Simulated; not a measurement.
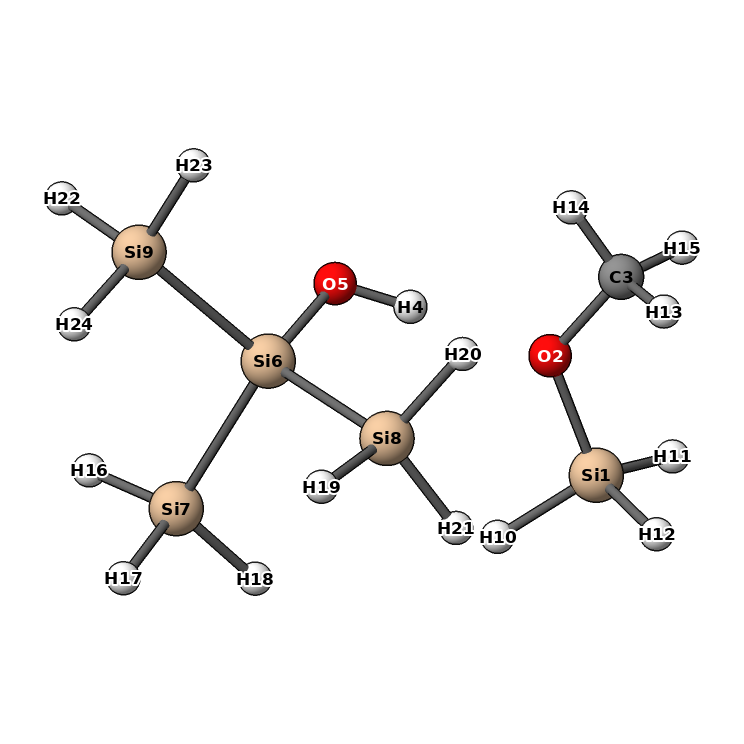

The questions are on Mulliken charges. The computed structure is the end point of a PBE0-D4/def2-TZVP optimisation. Method: RKS PBE0-D4/def2-TZVP.

List the Mulliken charges.

| atom | value (e) |
| --- | --- |
| Si1 | 0.26 |
| O2 | −0.40 |
| C3 | −0.22 |
| H4 | 0.34 |
| O5 | −0.53 |
| Si6 | 0.33 |
| Si7 | −0.02 |
| Si8 | −0.04 |
| Si9 | 0.00 |
| H10 | 0.00 |
| H11 | −0.02 |
| H12 | −0.02 |
| H13 | 0.14 |
| H14 | 0.15 |
| H15 | 0.14 |
| H16 | −0.01 |
| H17 | −0.01 |
| H18 | −0.02 |
| H19 | −0.01 |
| H20 | −0.02 |
| H21 | −0.01 |
| H22 | −0.01 |
| H23 | −0.01 |
| H24 | −0.01 |

Mulliken values depend strongly on the basis set and can even reverse the polarity of a bond.

Cost: the PBE0-D4/def2-TZVP vibrational analysis behind this (24 atoms in its input) took 3.6 min (wall time) on one NVIDIA H100 GPU, with 4 threads of AMD EPYC 7R13. The host and GPU were shared, so the time is rough. The program was a development build.
